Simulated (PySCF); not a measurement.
Atomic calculation for Mn²⁺

Mn²⁺, configuration 1s2 2s2 2p6 3s2 3p6 3d4 4p1, multiplicity 6. Computed at this level: unrestricted TPSS, aug-cc-pwCVTZ-DK plus 1 even-tempered diffuse shell per l, spin-free X2C-1e, Gaussian nucleus (PySCF).

## Input file
```python
from pyscf import gto, scf, dft, mp, cc
import basis_set_exchange as bse
mol = gto.M(atom="Mn 0 0 0", charge=2, spin=5, symmetry="D2h",
            basis=gto.basis.parse(bse.get_basis("aug-cc-pwCVTZ-DK", elements=["Mn"], fmt="nwchem", augment_diffuse=1)),
            nucmod="G")
mf = dft.UKS(mol, xc="TPSS").sfx2c1e()
mf.irrep_nelec = {'Ag': (4, 3), 'B1g': (1, 0), 'B2g': (1, 0), 'B3g': (1, 0), 'B1u': (3, 2), 'B2u': (2, 2), 'B3u': (2, 2)}
mf.kernel()
```

The script is an equivalent of what the driver set up; the driver started from orbitals of its own, so the log can be shorter than this script's would be, and it computed the properties (radii, ⟨L²⟩, response) afterwards. It held the occupations shell by shell, which the script's counts by irreducible representation don't always enforce.

## Log (extracts)
```
damping factor = 0
level_shift factor = 0
DIIS = <class 'pyscf.scf.diis.CDIIS'>
diis_start_cycle = 1
diis_space = 10
diis_damp = 0
SCF conv_tol = 1e-09
SCF conv_tol_grad = None
number electrons alpha = 14  beta = 9
XC functionals = TPSS
    J. Tao, J. P. Perdew, V. N. Staroverov, and G. E. Scuseria.,  Phys. Rev. Lett. 91, 146401 (2003)
    J. P. Perdew, J. Tao, V. N. Staroverov, and G. E. Scuseria.,  J. Chem. Phys. 120, 6898 (2004)
    J. Tao, J. P. Perdew, V. N. Staroverov, and G. E. Scuseria.,  Phys. Rev. Lett. 91, 146401 (2003)
    J. P. Perdew, J. Tao, V. N. Staroverov, and G. E. Scuseria.,  J. Chem. Phys. 120, 6898 (2004)
cycle= 1 E= -1157.2307988604  delta_E= -0.0127  |g|= 0.0301  |ddm|= 1.55
cycle= 2 E= -1157.23089723391  delta_E= -9.84e-05  |g|= 0.0199  |ddm|= 0.742
cycle= 3 E= -1157.23095408993  delta_E= -5.69e-05  |g|= 0.00472  |ddm|= 0.0673
cycle= 4 E= -1157.23095716474  delta_E= -3.07e-06  |g|= 0.000207  |ddm|= 0.0455
cycle= 5 E= -1157.23095717672  delta_E= -1.2e-08  |g|= 1.11e-05  |ddm|= 0.0139
cycle= 6 E= -1157.23095717677  delta_E= -5e-11  |g|= 9.31e-07  |ddm|= 0.000859
converged SCF energy = -1157.23095717677  <S^2> = 8.7505379  2S+1 = 6.0001793
```

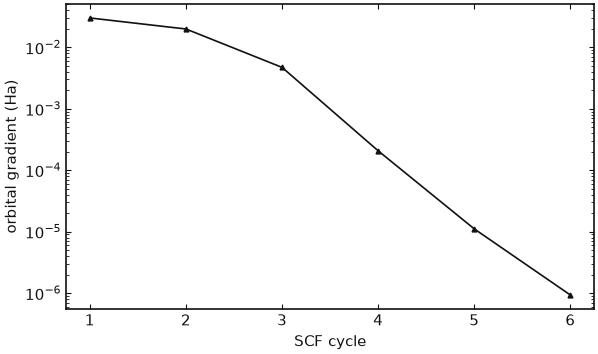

**Figure 1.** Convergence: orbital gradient against the SCF cycle. The residual falls at every step. It goes from 0.030 to 9.3×10⁻⁷ in 6 steps.

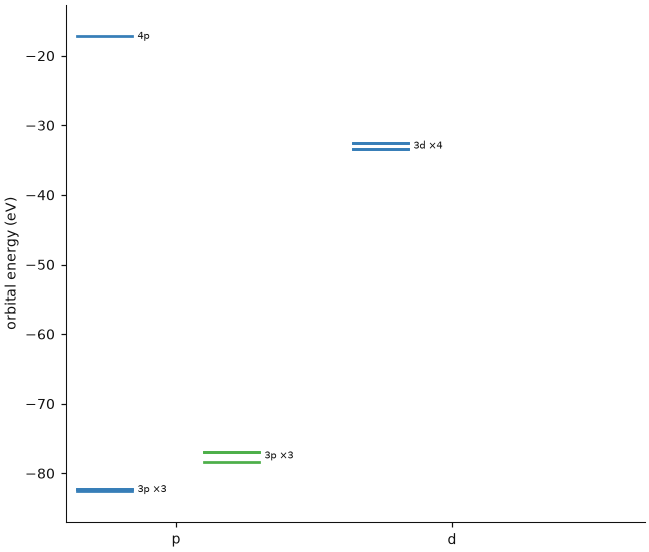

**Figure 2.** Orbital energies of the mean field, from the top down to −82.5 eV, by angular momentum, α spin at the left of each column and β at the right; ×n counts the orbitals under one label. Empty levels that the record names by l alone aren't drawn. The highest filled orbital is 4p α at −17.2 eV, the lowest empty one d α at −32.0 eV.

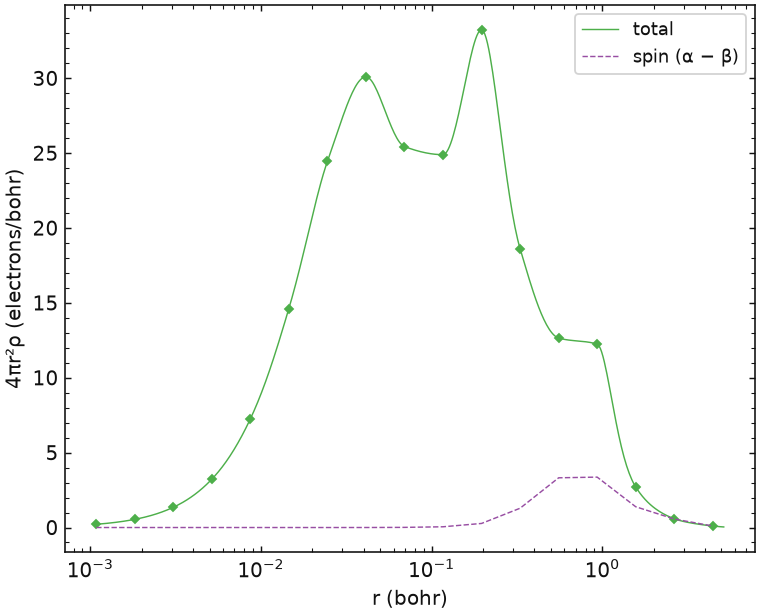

**Figure 3.** Spherically averaged radial density 4πr²ρ of the mean field and its spin part; markers are the stored points, which are sparse, and the line is a monotone interpolation between them. The largest stored value is 33.2 electrons/bohr at r = 0.20 bohr. Root-mean-square radii of the shells: 2p 0.274, 2s 0.303, 3s 0.907, 3p 0.966, 3d 1.18, 4p 3.04 bohr.

## Results in brief

- outcome: converged
- total energy: −1157.2310 hartree
- ⟨S²⟩: 8.751
- ⟨L²⟩: 8.01
- SCF iterations: 6
- hardware: 1 CPU thread, shared host
- CPU time: 1.9 min (integrals apart)

## Notes

The driver held the occupations shell by shell, and empty d and s levels lie below the filled 4p. This is not the ground configuration of the species. ⟨L²⟩ departs from that of the intended term, so the determinant mixes terms. Caveats: unstable response matrix: no polarizability.
